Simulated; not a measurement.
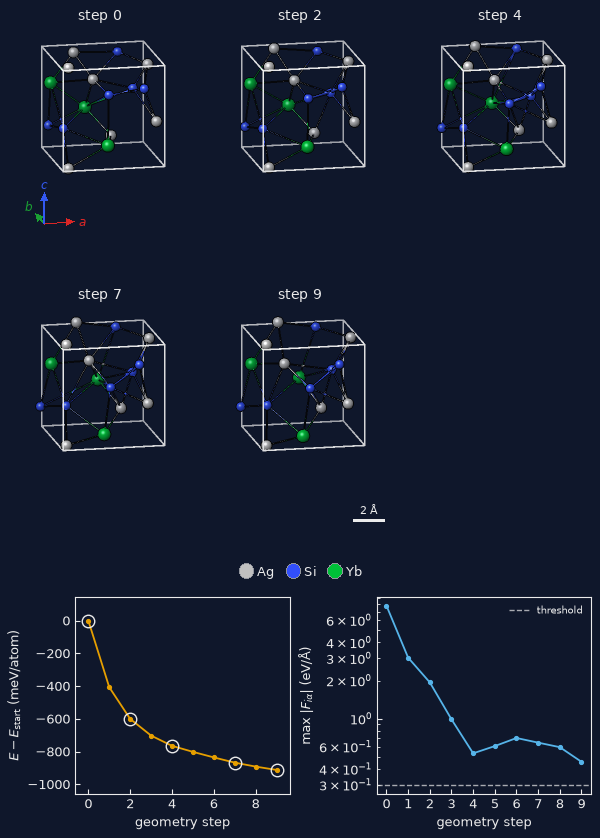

Frames of a relaxation of an amorphous cell of composition YbSi2Ag2 (coarse preliminary run), marked on the history of the run. Style: ball-and-stick. Shown: the cell of the calculation, slightly off an axis.

Theory: DFT PBE, scalar-relativistic, plane waves, PAW. Settings: plane-wave cutoff 420 eV; k-point mesh 1 × 1 × 1; occupations gaussian; smearing width 0.1 eV; no spin polarisation; atoms relaxed in a fixed cell; force threshold 0.3 eV/Å; at most 10 steps.

> Describe the path.

The relaxation stopped without meeting its thresholds, so the last structure isn't shown to be converged. It used up its limit of 10 steps. After 9 geometry steps the energy has fallen by 912 meV per atom. Largest force component: 7.8 eV/Å at the start, 0.46 eV/Å at the end. The atom that moves furthest is a Yb atom (1.15 Å roughly along [3 1 1]). Largest moves by element: Yb 1.15 Å, Si 1.04 Å, Ag 0.97 Å. The cell doesn't change. Some distances before and after: Si–Yb 2.652 → 4.316 Å, Ag–Yb 4.499 → 3.103 Å, Ag–Si 3.796 → 2.540 Å, Ag–Yb 4.288 → 3.044 Å. New bonds form, among them: Ag–Si (3.54 → 2.57 Å), Ag–Si (3.80 → 2.54 Å), Ag–Yb (4.29 → 3.04 Å), Ag–Yb (4.50 → 3.10 Å). Bonds break, among them: Ag–Si (2.54 → 3.72 Å), Si–Yb (2.65 → 4.32 Å), Yb–Yb (2.75 → 3.84 Å). Among the angles between lasting bonds that change: Ag–Yb–Ag 139.1° → 90.1°, Si–Yb–Si 91.5° → 138.8°, Ag–Yb–Ag 103.1° → 144.2°. From step 0 to 2: a Si atom moves most (0.38 Å), energy −600 meV per atom. From step 2 to 4: Ag and Si atoms move most (0.35 Å), energy −165 meV per atom. From step 4 to 7: Si and Yb atoms move most (0.52 Å), energy −103 meV per atom. From step 7 to 9: an Ag atom moves most (0.39 Å), energy −44.8 meV per atom.

Limits of the set-up: the periodic images lie only 6.7 Å apart, so the values are limited by the cell's size; 4f states are treated without a Hubbard U.

The PBE relaxation behind this (15 atoms in its input) lasted 7.2 s of wall time on 8 threads of Arm Neoverse V2, with a peak memory of 0.5 GiB. Launch command: `dft run input.yaml --threads 8 --pin off --max-ram 14336MiB --backend cpu --events-out ev --progress --plain --runs-dir out`. The host was shared, so the time is rough. The program was a development build.
